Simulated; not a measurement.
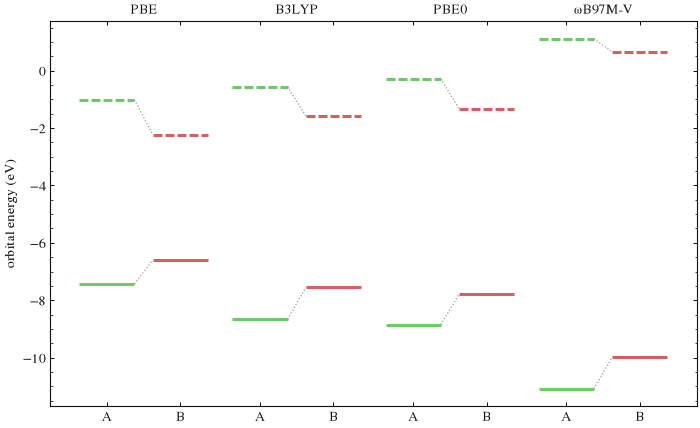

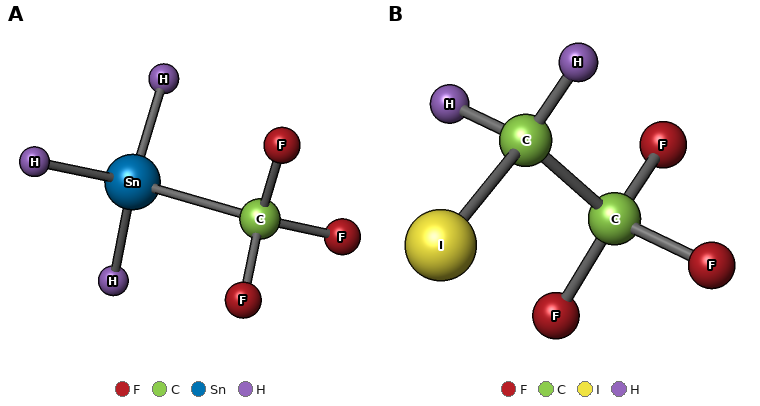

One change: A, CH₃F₃Sn (SMILES F[C](F)(F)[SnH3]), becomes B, C₂H₂F₃I (SMILES FC(F)(F)CI). SnH₃ on C is replaced by CH₂I (bound through C). HOMO (solid) and LUMO (dashed) computed in def2-TZVPP at PBE0-D4/def2-TZVP geometries, both minima by their frequencies, gas phase. Empty levels above zero depend strongly on the basis.

Q: What does the change do to HOMO and LUMO?

A: PBE: the HOMO rises by 0.83 eV, the LUMO falls by 1.22 eV, and the separation goes from 6.42 to 4.36 eV. B3LYP: the HOMO rises by 1.12 eV, the LUMO falls by 1.02 eV, and the separation goes from 8.10 to 5.96 eV. PBE0: the HOMO rises by 1.06 eV, the LUMO falls by 1.04 eV, and the separation goes from 8.57 to 6.47 eV. ωB97M-V: the HOMO rises by 1.10 eV, the LUMO falls by 0.45 eV, and the separation goes from 12.19 to 10.64 eV.

Q: Do the functionals agree on the effect?

A: They agree on the direction for both levels; the HOMO shift lies between 0.83 and 1.12 eV and the LUMO shift between −1.22 and −0.45 eV, while the separations themselves differ by up to 6.3 eV between functionals.

Note: core potentials past krypton; spin-orbit coupling is left out, and with Sn and I it can shift these values.
